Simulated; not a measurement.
**Vanadium, hcp: HSE06 after PBE**

Aim: see what exact exchange does to the levels, and what it costs. Spin polarisation is left out. The cell comes from an earlier PBE relaxation. Exact exchange is dear, so the k-mesh is coarse, and PBE is run on the same mesh for comparison.

Program: an electronic-structure code. Level of theory: DFT, plane waves (420 eV) with PBE-made PAW files, scalar-relativistic; functionals as named at each step. These are calculated values, not measurements.

## 1. The structure to begin with

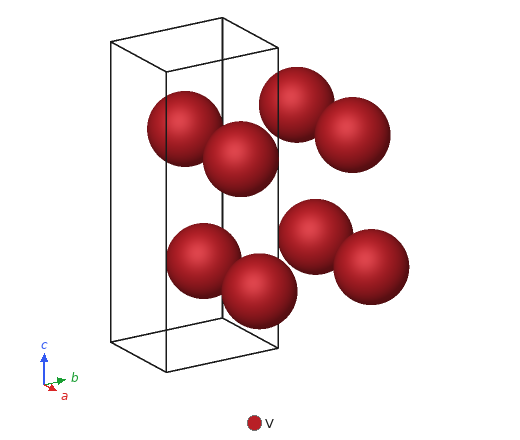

Start, viewed slightly off an axis; vanadium red. 2×2×1 cells are drawn. Any atoms on the faces are drawn again on the opposite ones.

Coordinates:

```
V
1.0
     2.61399    0.00000    0.00000
    -1.30699    2.26378    0.00000
     0.00000    0.00000    4.68592
V
2
Cartesian
  0.0000 1.5092 1.1715
  1.3070 0.7546 3.5144
```

## 2. PBE on the coarse mesh

The run with PBE.

The input, input.yaml:

```yaml
crystal:
  lattice:
    - [2.6139871519, 0.0, 0.0]
    - [-1.306993576, 2.2637792787, 0.0]
    - [0.0, 0.0, 4.6859210242]
  atoms:
    - { symbol: V, position: [0.3333333333, 0.6666666667, 0.25] }
    - { symbol: V, position: [0.6666666667, 0.3333333333, 0.75] }
hamiltonian:
  xc: pbe
  pseudopotentials:
    kind: paw
    paw:
      V: "pseudopotentials/V.paw"
basis:
  ecutwfc: 420
  fft_grid_basis: typed
kpoints:
  mp_grid: { grid: [7, 7, 4], shift: [0, 0, 0] }
magnetization:
  spin_polarized: false
scf:
  occupations: { method: fermi_dirac, width: 0.1 }
```

Run with:

```
dft run input.yaml --threads 4 --pin off --max-ram 8192MiB --backend cpu --events-out ev --progress --plain --runs-dir out
```

The log of the run (excerpt; [...] marks lines left out):

```text
Warning: RAYON_NUM_THREADS=4 ignored (pool sized by the plan → 4); use --threads N
[...]
Pseudopotentials: kind: paw
Pseudopotential: V, paw, valence charge 13, recommended cutoff 420 eV (normal), <dir>
Functional definition: PBE
[...]
Crystal: 2 atoms, lattice volume = 27.729 Å³
Basis set: ecut = 420 eV, 549 PW (Γ)
Bands: 17, of which v1, the nominal top of the filled ones, is band 13 counted from 1 (12 counted from 0)
Symmetry: 24 space group operations
Space group: P63/mmc (ITA 194), of the structure as read, at distance tolerance 3.0e-5 Å
k-points: 24 of 196
[...]
SCF iter   1: F=—  HF=-5824.361021 eV  |F-HF|=—  |Δ(HF+E_count)|=         —  Δρ=5.30e-3  dr2=4.86e-3  ethr=1.77e-3  ⟨swp⟩=3.8  Hψ=1531  notcnv=0
[...]
SCF iter   6: F=-5824.359686 eV  HF=-5824.359686 eV  |F-HF|=1.06e-10  |Δ(HF+E_count)|=   2.03e-8  Δρ=2.05e-6  dr2=5.62e-10  ethr=3.85e-10  ⟨swp⟩=2.0  Hψ=821  notcnv=0
[...]
SCF converged after 6 iterations
Free energy (F): -5824.359686 eV
[...]
E sigma→0 (E₀):  -5824.298222 eV
Entropy (-TS):   -0.122928 eV (-61.464 meV/atom)
Fermi energy:    16.312635 eV
[...]
```

Run time: 0.3 s. Hardware: 4 threads of Arm Neoverse V2, shared host; peak memory 0.26 GiB.

## 3. HSE06, coarse mesh

The run with HSE06.

Edit input.yaml of step 2 so:

```diff
@@ -9,3 +9,3 @@
 hamiltonian:
-  xc: pbe
+  xc: hse06
   pseudopotentials:
```

Run with:

```
dft run input.yaml --threads 4 --pin off --max-ram 8192MiB --backend cpu --events-out ev --progress --plain --runs-dir out
```

The log of the run (excerpt; [...] marks lines left out):

```text
Warning: RAYON_NUM_THREADS=4 ignored (pool sized by the plan → 4); use --threads N
[...]
[... 2 set-up lines as earlier in the session ...]
Functional definition: HSE06
[...]
Crystal: 2 atoms, lattice volume = 27.729 Å³
Basis set: ecut = 420 eV, 549 PW (Γ)
Bands: 17, of which v1, the nominal top of the filled ones, is band 13 counted from 1 (12 counted from 0)
[... 2 set-up lines as earlier in the session ...]
k-points: 24 of 196
[...]
SCF iter   1: F=—  HF=-5824.362686 eV  |F-HF|=—  |Δ(HF+E_count)|=         —  Δρ=5.06e-3  dr2=4.44e-3  ethr=1.77e-3  ⟨swp⟩=4.6  Hψ=1540  notcnv=0
[...]
Frozen-core exchange: fock
[...]
SCF 2 stopped early in 7 iterations: F = -5821.197236 eV  dr2 = 3.77e-5
hybrid outer 1: dexx = +1.651e-1 eV, tail = 4.95e-4 eV
[...]
Frozen-core exchange: fock
[...]
SCF iter   5: F=-5821.195461 eV  HF=-5821.195461 eV  |F-HF|=3.64e-8  |Δ(HF+E_count)|=   2.96e-7  Δρ=1.71e-5  dr2=6.79e-8  ethr=2.00e-10  ⟨swp⟩=2.2  Hψ=2009  notcnv=0
[...]
hybrid outer 2: dexx = +7.046e-5 eV, tail = 5.98e-7 eV, Δε = 1.41e-2 eV (about 9.49e-4 eV left of the loop's levels)
hybrid SCF converged: 2 outer / 12 inner (+7 warm-up), last move |dexx| = 7.05e-5 eV, tail = 5.98e-7 eV
Stability not checked: this state was not tested for a lower state beside it, because the functional holds exact exchange (a hybrid, or Hartree-Fock), whose exchange loop this test does not read (fock_operator; see scf.lower_state_search)
Free energy (F): -5821.195457 eV
Frozen-core exchange: fock
[...]
E sigma→0 (E₀):  -5821.152313 eV
Entropy (-TS):   -0.086287 eV (-43.143 meV/atom)
Fermi energy:    16.307501 eV
[...]
--- Band table (eV; the first three rows and the last of 24) ---
  k-point 0: bands = ["-52.9106", "-52.7866", "-25.3638", "-24.6107", "-24.5532", "-24.5532", "-24.4936", "-24.4936", "8.1947", "11.8303", "15.1952", "15.6210", "16.9125", "16.9125", "17.3653", "17.3653", "19.1046"]
[...]
```

Wall time 5.4 s (4 threads of Arm Neoverse V2, shared host); peak memory 0.86 GiB.

## 4. The functionals compared

| functional | gap on the mesh | Fermi energy (eV) | SCF cycles | exchange loops | CPU time |
| --- | --- | --- | --- | --- | --- |
| PBE | none (levels filled in part) | 16.313 | 6 | - | 0.7 s |
| HSE06 | none (levels filled in part) | 16.308 | 19 | 2 | 16 s |

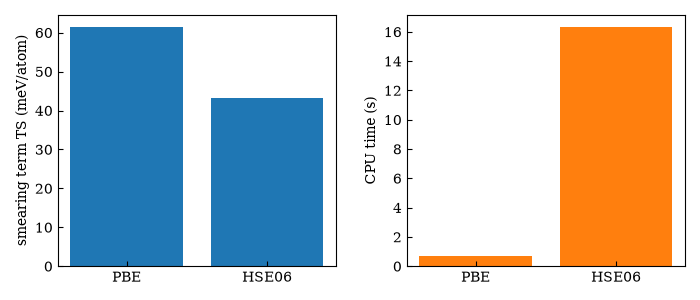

Smearing term and CPU time by functional.

## 5. Outcome

| quantity | value |
| --- | --- |
| PBE: gap | none (levels filled in part) |
| HSE06: gap | none (levels filled in part) |
| HSE06: SCF cycles, exchange loops | 19, 2 |
| HSE06: CPU time over that of PBE | 23 |

**Reading.** Both PBE and HSE06 leave levels filled in part. HSE06 cost 23 times the CPU time of PBE. The exchange operator of HSE06 was renewed in 2 outer loops. Absolute energies differ from functional to functional, by eV per atom at times, and say nothing by themselves.
